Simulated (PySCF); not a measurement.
# C5H12Si2: what the fields show

Input file:

```
{"job": {"kind": "nmr", "xc": "PBE0", "basis": "pcSseg-1", "pop": false}, "charge": 0, "multiplicity": 1}
C      2.283300    -1.464500     0.126600
C      1.483100    -0.587400     0.298400
C      0.363900     0.361500     0.329100
Si     0.626700     1.522300    -1.151400
C     -0.991300    -0.380800     0.280000
C     -1.024700    -1.174400    -1.013600
Si    -1.200000    -1.591100     1.761600
H      2.967200    -2.255000    -0.023000
H      0.472100     0.889200     1.284800
H     -0.611400     2.335600    -1.418700
H      1.032200     1.113100    -2.430000
H      1.650000     2.496800    -0.767600
H     -1.794200     0.398100     0.211300
H     -0.103400    -1.693200    -1.041500
H     -1.198200    -0.590300    -1.920500
H     -1.870200    -1.912600    -1.065500
H     -2.437300    -2.336200     1.509800
H     -0.075300    -2.500700     1.958400
H     -1.564400    -0.718600     2.938800
```

Run with:

```sh
OMP_NUM_THREADS=1 python probes_run.py task.json out
```

Geometry: GFN2-xTB, MD frame at 250 fs, 300 K.

Method: PBE0/pcSseg-1, SCF density, gas phase, non-relativistic (PySCF).

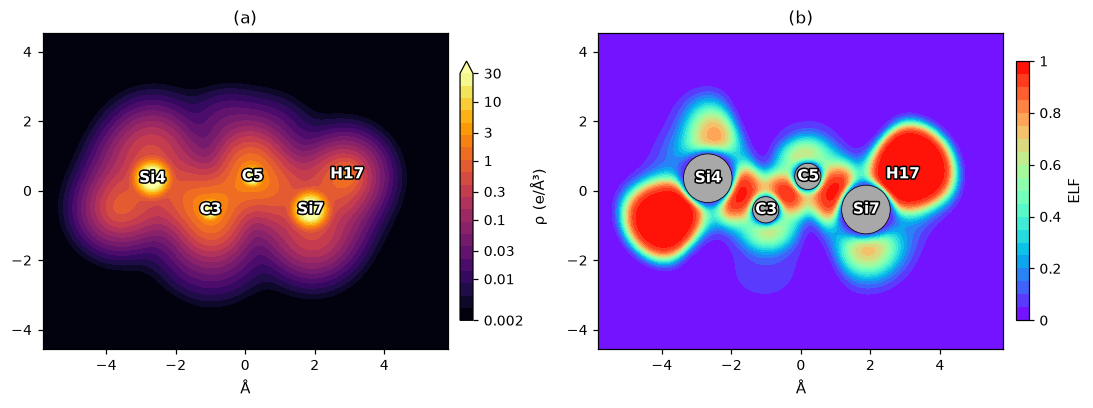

Figure 1. (a) electron density; (b) ELF on the plane of atoms C3, C5 and Si7. Grey discs cover the atomic cores in the ELF map.

Q: Read the bonding off the picture.

A: The section cuts through C, Si and H sites.
C–Si (1.90 Å): ρ is about 0.91 e/Å³ halfway; the ELF peaks at about 0.95 between the atoms (a shared electron pair).

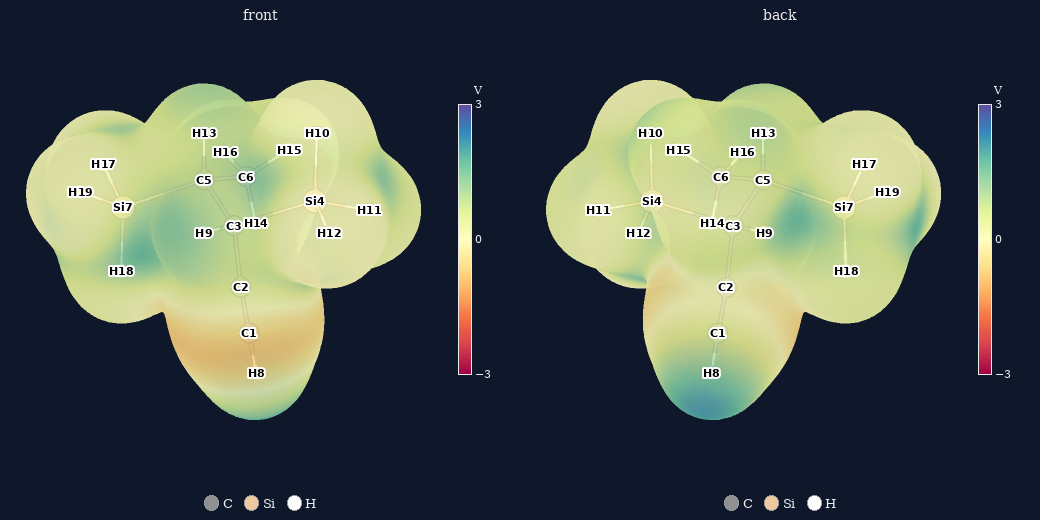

Figure 2. The electrostatic potential painted on the density surface at 0.004 e/bohr³, seen from the front and from behind; red is negative and blue positive.

Q: Where is the surface potential most negative and most positive?

A: The most negative region (about −0.9 V) lies over C1 and C2, the most positive (about +2.1 V) over H8.

Time and hardware: the PBE0/pcSseg-1 NMR shielding run behind this (19 atoms in its input) needed 37 s (wall time) on one thread of Arm Neoverse V1, with a peak memory of 0.78 GiB. The host was shared with other jobs, which can slow a run.
